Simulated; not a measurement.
# Stretching a chain: linear Sc chain

Runs of a linear Sc chain, by RPBE; each point is a run of its own.

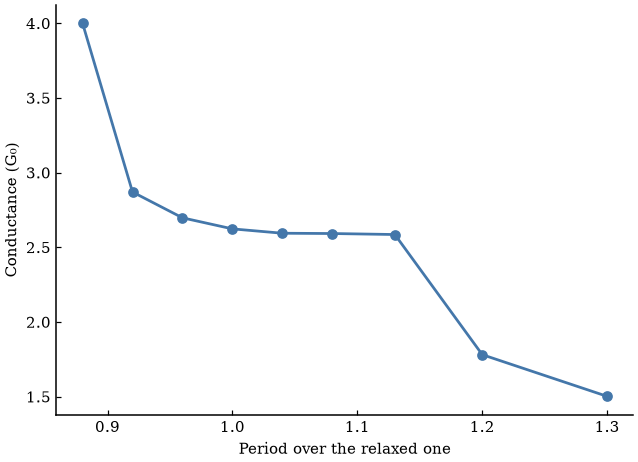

At the relaxed period the conductance is 2.62 G₀; squeezed to 0.88 of it the chain has 4.00 and drawn out to 1.30 it has 1.50. The sizes of the chain's magnetic moments add up to 0.0 μB a cell at 0.88 and 1.5 at 1.3. They change most between 0.88 and 0.92, from 0.0 to 1.9 μB, where the conductance goes from 4.00 to 2.87 G₀; runs started from other moments may change elsewhere. The atoms stay evenly spaced along the axis here, where a real chain might bend, pair up or break. The values count the open channels of a perfect chain, without contacts. Thermal smearing or an odd number of channels over both spins keeps some of them from being whole numbers.

| Period over the relaxed one | Conductance (G₀) |
| --- | --- |
| 0.88 | 4.00 |
| 0.92 | 2.87 |
| 0.96 | 2.70 |
| 1 | 2.62 |
| 1.04 | 2.59 |
| 1.08 | 2.59 |
| 1.13 | 2.59 |
| 1.2 | 1.78 |
| 1.3 | 1.50 |

Values given without a source come from calculations.

Wall times in the study that this comes from, which may hold more runs than are used here (SCF and transmission, RPBE, spin-polarised, Sc, 1 atom, cutoff 420 eV), all on 4 threads of Arm Neoverse N1, shared host:

| k-mesh | wall time |
| --- | --- |
| 1×1×31 | 43 s |
| 1×1×30 | 40 s |
| 1×1×28 | 26 s |
| 1×1×27 | 26 s |
| 1×1×26 | 28 s |
| 1×1×25 | 26 s |
| 1×1×24 | 50 s |
| 1×1×23 | 1.7 min |
| 1×1×21 | 88 s |
